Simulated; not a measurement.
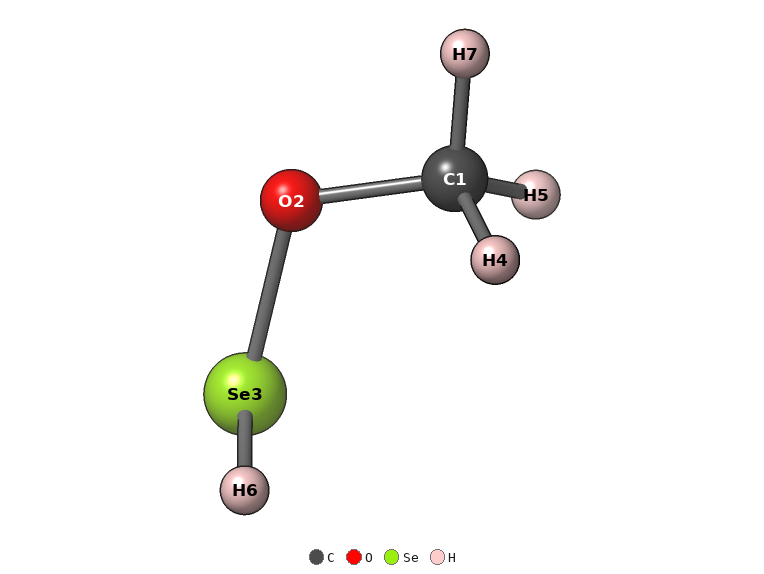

Computed geometry: PBE-D4/def2-SVP optimisation. No frequency run is at hand to confirm it as a minimum.

**What is the geometry at Se3?**

Se3 has 2 neighbours (O2 at 1.84, H6 at 1.50 Å); the arrangement is bent.

**Describe the coordination of atom 2.**

O2 has 2 neighbours (C1 at 1.42, Se3 at 1.84 Å); the arrangement is bent.

**What is the geometry at C1?**

C1 has 4 neighbours (O2 at 1.42, H4 at 1.12, H5 at 1.11, H7 at 1.11 Å); the arrangement is tetrahedral.

The run behind this (7 atoms in its input) took 39 s of wall time on 2 threads of Arm Neoverse V1. The host was shared, so the time is rough. The program was a development build.
